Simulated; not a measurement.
```xyz
7

Ni    0.4487    0.4384    0.0291
Cl    1.6717    0.3357   -1.7811
Cl    0.2717    1.5636    1.8952
C    -1.4274    0.6839   -0.5214
O    -2.4744    0.9956   -0.7988
C     0.6194   -1.4733    0.4756
O     0.8902   -2.5439    0.7015
```

Geometry: B3LYP-D4/def2-SVP.

Theory: UKS PBE0-D4/def2-TZVP.

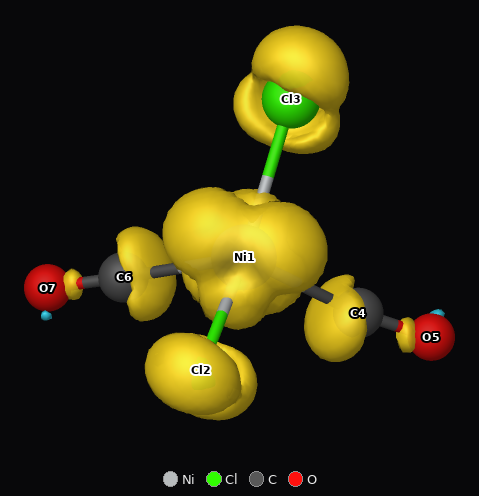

C₂Cl₂NiO₂ (triplet). Isosurfaces of the spin density at +0.03 (yellow) and −0.03 e/Å³ (cyan), seen at a tilt.

> Which atoms carry the spin?

The unpaired spin (2 electrons) lies mostly on Ni1 (about 1.6), Cl2 (about 0.1) and Cl3 (about 0.1), in electrons by Hirshfeld's partition.

The PBE0-D4/def2-TZVP single point behind this (7 atoms in its input) needed 31 s of wall time on 4 threads of Arm Neoverse V1. The host was shared, so the time is rough. The program was a development build.
